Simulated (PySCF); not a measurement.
**C3H4O, triplet, SMILES `[CH2]C(=O)[CH2]`: what the electrons do**

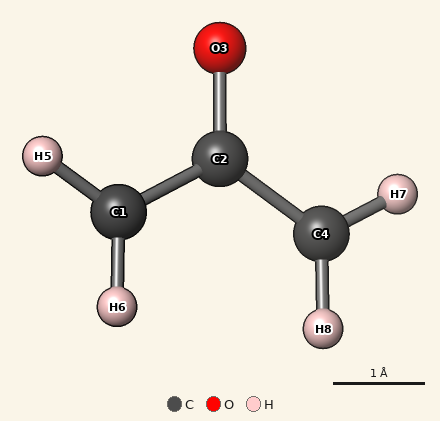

The molecule, with its atoms numbered as below. No frequency check shows the geometry to be a minimum.

Coordinates in Å:

```
C1       1.2315    0.6416    0.0000
C2      -0.0001   -0.0897    0.0000
O3       0.0047   -1.3418    0.0000
C4      -1.2358    0.6349    0.0000
H5       2.1600    0.1012    0.0000
H6       1.2484    1.7153    0.0000
H7      -2.1613    0.0894    0.0000
H8      -1.2585    1.7085    0.0000
```

### 1. Bonding charge

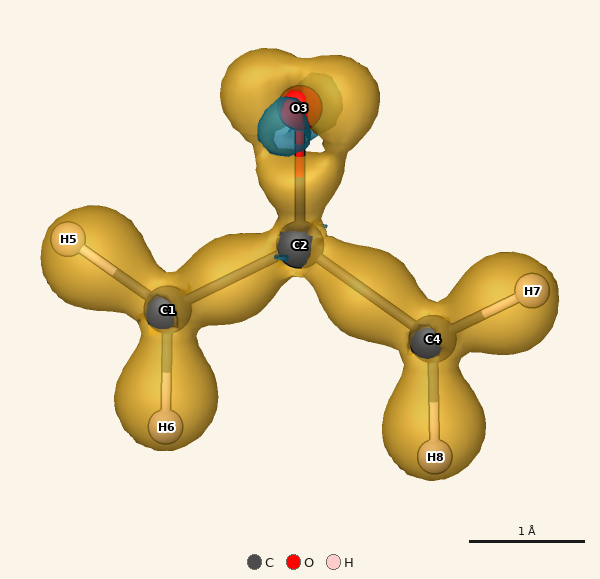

Deformation density (molecule less spherical, spin-averaged free atoms at the same positions), surfaces at ±0.2 e/Å³; yellow: gain, teal: loss.

Method: r2SCAN/def2-SVP; geometry: GFN2-xTB; program: PySCF. The stability of the open-shell solution wasn't checked. GFN2-xTB doesn't know the spin state, so this open-shell geometry is rough.

**Describe the bonding that the map shows.**

C1–H5 and C4–H7: +0.72 e/Å³ at the bond critical point (bond length 1.07 Å, Mayer order 1.0). C1–H6 and C4–H8: +0.71 e/Å³ at the bond critical point (bond length 1.07 Å, Mayer order 1.0). C1–C2 and C2–C4: +0.60 e/Å³ at the bond critical point (bond length 1.43 Å, Mayer order 1.2). C2–O3: +0.47 e/Å³ at the bond critical point (bond length 1.25 Å, Mayer order 1.8). In all, 1.8 electrons gather in the regions of gain relative to the promolecule.

**Where do the Hirshfeld charges lie?**

The highest Hirshfeld charge is on C2 (+0.09 e), the lowest on O3 (−0.19 e).

### 2. Bond critical points

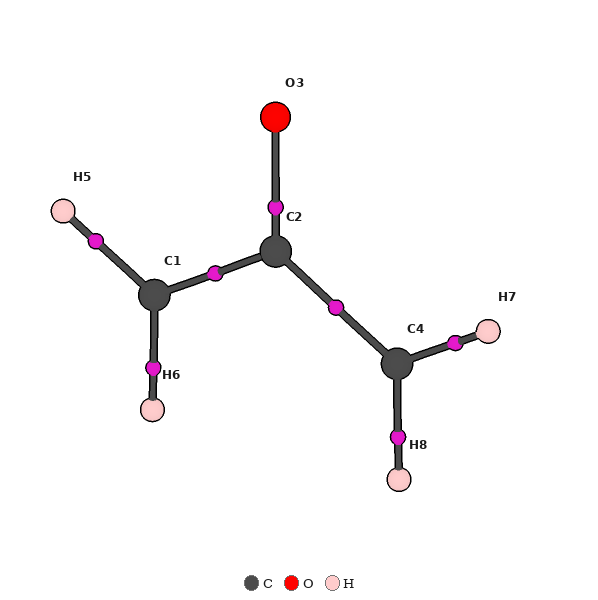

Molecular graph of the electron density (QTAIM): bond paths, bond critical points (magenta), ring points (cyan, if any); weak paths are dashed.

**How many critical points of each kind are there, and does the count close?**

8 nuclei, 7 bond, 0 ring and 0 cage critical points: 8 − 7 + 0 − 0 = 1, as the Poincaré–Hopf relation requires.

**What does the calculation give at each kind of bond critical point?**

```json
{"bond": "C2–O3", "length (Å)": "1.252", "ρ (a.u.)": "0.371", "∇²ρ (a.u.)": "+0.09", "ε": "0.02", "H (a.u.)": "−0.634"}
{"bond": "C1–C2 (2 alike)", "length (Å)": "1.432", "ρ (a.u.)": "0.292", "∇²ρ (a.u.)": "−0.73", "ε": "0.15", "H (a.u.)": "−0.265"}
{"bond": "C1–H5 (2 alike)", "length (Å)": "1.074", "ρ (a.u.)": "0.285", "∇²ρ (a.u.)": "−1.10", "ε": "0.02", "H (a.u.)": "−0.317"}
{"bond": "C1–H6 (2 alike)", "length (Å)": "1.074", "ρ (a.u.)": "0.285", "∇²ρ (a.u.)": "−1.09", "ε": "0.02", "H (a.u.)": "−0.316"}
```

**What kind of interaction is C1–H6?**

Shared-shell (covalent): ρ = 0.285, ∇²ρ = −1.09, H = −0.316 a.u.

### 3. Local ionisation energy

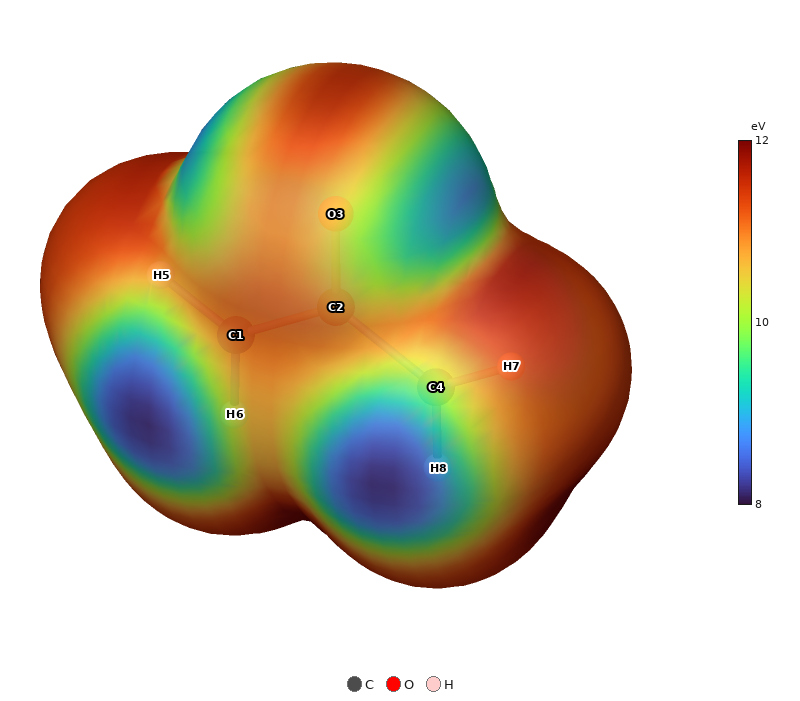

Average local ionisation energy on the surface of electron density 0.001 a.u.

**Locate the minima of the map.**

The lowest value is 8.2 eV, off the molecular plane, over C1 (2.0 Å), and at like points elsewhere. Further minima include 8.8 eV, 1.8 Å from O3, and at like points elsewhere. For comparison, the highest occupied orbital lies at −6.1 eV.

**What volume does the surface enclose, and what is the dipole moment?**

About 80 Å³; the dipole moment is 2.6 D.

### 4. Spin density

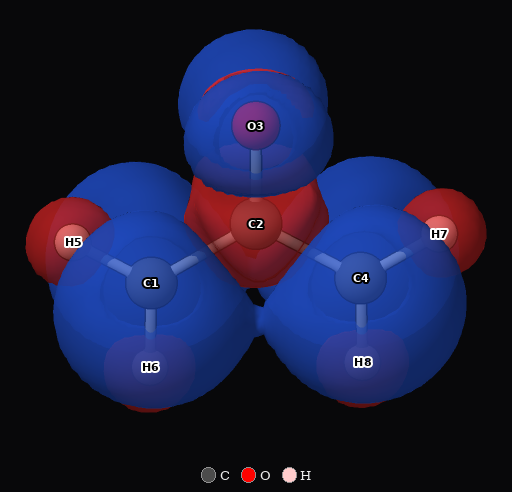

Spin density ρα − ρβ at ±0.01 e/Å³ (blue: excess α, red: excess β).

**Where is the unpaired spin?**

Hirshfeld spin populations: C1 and C4 +0.66, O3 +0.47, C2 +0.04, H6 and H8 +0.04 and H5 and H7 +0.04. ⟨S²⟩ = 2.04, against 2.00 for a pure state. The picture also shows regions of β spin from spin polarisation; the Hirshfeld sums, whose atoms overlap, net them against the α spin of neighbours.

### 5. In an electric field

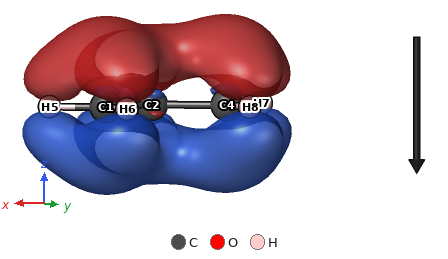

Change of the electron density in a uniform field of 0.51 V/Å along −z (arrow), surfaces at ±0.002 e/Å³ (red: gain, blue: loss).

PySCF calculation, LDA (SVWN)/aug-cc-pVDZ, gas phase; geometry: GFN2-xTB. The stability of the open-shell solution wasn't checked. GFN2-xTB doesn't know the spin state, so this open-shell geometry is rough.

The field was applied in both directions; the picture shows the one opposite to the script's first.

**What dipole is induced, and what polarisability does it imply?**

The induced dipole is 0.78 D (along the field); α along this axis, from the fields in both directions, is 31 bohr³ (4.5 Å³).

Time and hardware: of two timed runs behind this (inputs of 8 atoms), the shorter needed 24 s of wall time and the longer 34 s, on one thread of AMD EPYC 7R43 (Zen 3). The hosts were shared with other jobs.
